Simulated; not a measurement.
## A correction line for SPW92/def2-TZVPP: atomisation enthalpy at 298 K

The atomisation enthalpy at 298 K in kJ/mol of 7 N-containing molecules: x at SPW92/def2-TZVPP, y from tabulated heats of molecules and atoms (CRC Handbook of Chemistry and Physics). Shapes, held fixed at every level: PBE0-D4/def2-TZVP. Flexible molecules stand in one conformer, not always the lowest. Computed values hold a harmonic thermal term (PBE0-D4/def2-TZVP) and the atoms' spin-orbit lowering. Programs: an electronic-structure code.

| molecule | x (kJ/mol) | y (kJ/mol) |
| --- | --- | --- |
| C3H4N2 (pyrazole) | 4521 | 3788 |
| C3H7N (cyclopropylamine) | 4708 | 4072 |
| C4H5N (pyrrole) | 5063 | 4322 |
| C3H7NO (propionamide) | 5415 | 4657 |
| C4H9N (pyrrolidine) | 6105 | ? |
| C4H11N (isobutylamine) | 6660 | 5837 |
| C4H9NO (butyramide) | 6752 | 5833 |

Fit y = c + s·x to the known rows and predict y for C4H9N.


1. Means of the 6 rows: x = 5519.83, y = 4751.5.
2. Σ(Δx)² = 4694643, Σ(Δx·Δy) = 4290372, so the slope is 4290372/4694643 = 0.91389.
3. Intercept: 4751.5 − (0.91389) × 5519.83 = -293.0. The largest residual of the fit is 62.
4. C4H9N: -293.0 + 0.91389 × 6105 = 5286 kJ/mol.

The tabulated heats give 5306 kJ/mol, so the prediction is off by -20 kJ/mol, within the largest residual. Uncorrected, SPW92/def2-TZVPP misses it by +799 kJ/mol, and the other rows by 768 on average. The line removes about 100 % of this miss. Left out in turn, the other rows are missed by 59 kJ/mol on average.

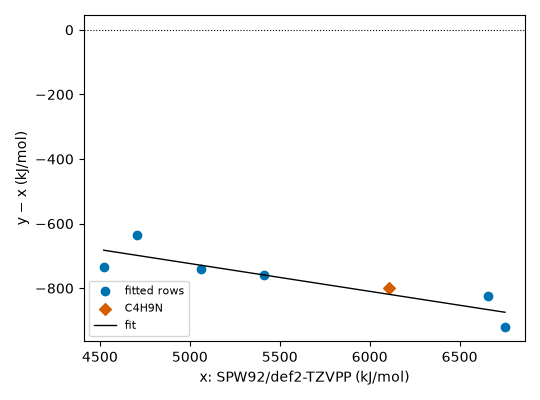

The correction y − x against x, with the fitted line and the withheld molecule.

Cost: 14 timed runs behind this (inputs of 9 to 16 atoms) took 0.75 s to 6.2 min of wall time each (median 32 s), on 2 to 4 threads of various AMD EPYC, Arm Neoverse and Intel Xeon processors (where recorded), plus one NVIDIA H100 GPU for 2 of the runs. Launch command of the longest: `dft run in.yaml --threads 4 --pin off --events-out ev --progress --plain --max-ram 10444MiB`. Some hosts and some GPUs were shared with other jobs. The program was a development build.
